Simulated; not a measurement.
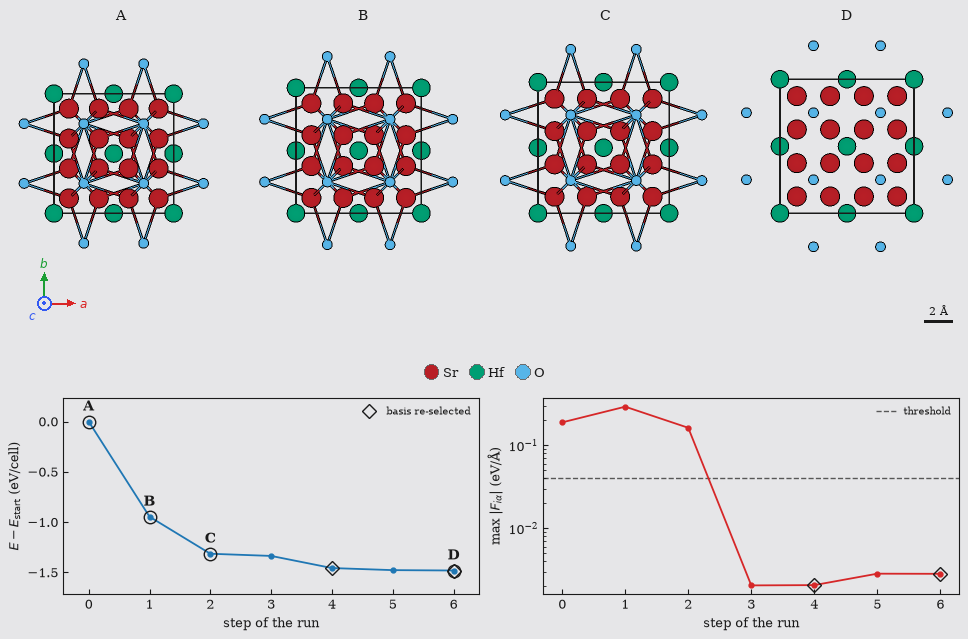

Frames of a relaxation of a crystal of Sr4HfO (a generated structure, set up in F-43m) (coarse preliminary run), marked on the history of the run. A ball-and-stick model of the conventional cell (4 times the calculation's cell), seen along the c axis. Lengths and directions refer to the drawn axes.

The calculation used an electronic-structure code, DFT PBE, scalar-relativistic, plane waves, PAW. (plane-wave cutoff 420 eV; k-point mesh 4 × 4 × 4; occupations gaussian; smearing width 0.1 eV; no spin polarisation; cell and atoms relaxed; force threshold 0.04 eV/Å; at most 70 steps)

Q: What happens along the run?

A: The largest moves relative to the cell, 0.014 Å, are those of Sr atoms. Hf and O stay in place. The drawn cell changes as follows: a = b = c 8.714 → 9.768 Å (+12.1 %); the volume changes by +40.9 %. Some distances before and after: O–Sr 3.612 → 4.052 Å, Sr–Sr 3.080 → 3.476 Å, Sr–Sr 3.081 → 3.431 Å. The space group stays F-43m (No. 216). The energy falls by 1.480 eV per cell of the calculation in 4 accepted moves (6 points after the start). Largest force component: 0.19 eV/Å at the start, 0.0028 eV/Å at the end. Pressure: 9.03 GPa at the start and 0.23 GPa at the end. At 2 points the geometry stayed and the basis and grid were re-selected for the new cell (energy shift of 0.121 eV per cell of the calculation at most each time). Cost: 60 s on 1 thread of Intel(R) Xeon(R) Processor @ 2.70GHz, on a shared host, peak memory 0.48 GiB. Energy changes below include the shifts from bases selected anew. From step 0 to 1: Sr atoms move most (0.03 Å), volume +15.4 %, energy −0.946 eV per cell of the calculation. From step 1 to 2: Sr atoms move most (0.06 Å), volume +14.3 %, energy −0.368 eV per cell of the calculation. From step 2 to 6: volume +6.8 %, energy −0.167 eV per cell of the calculation.
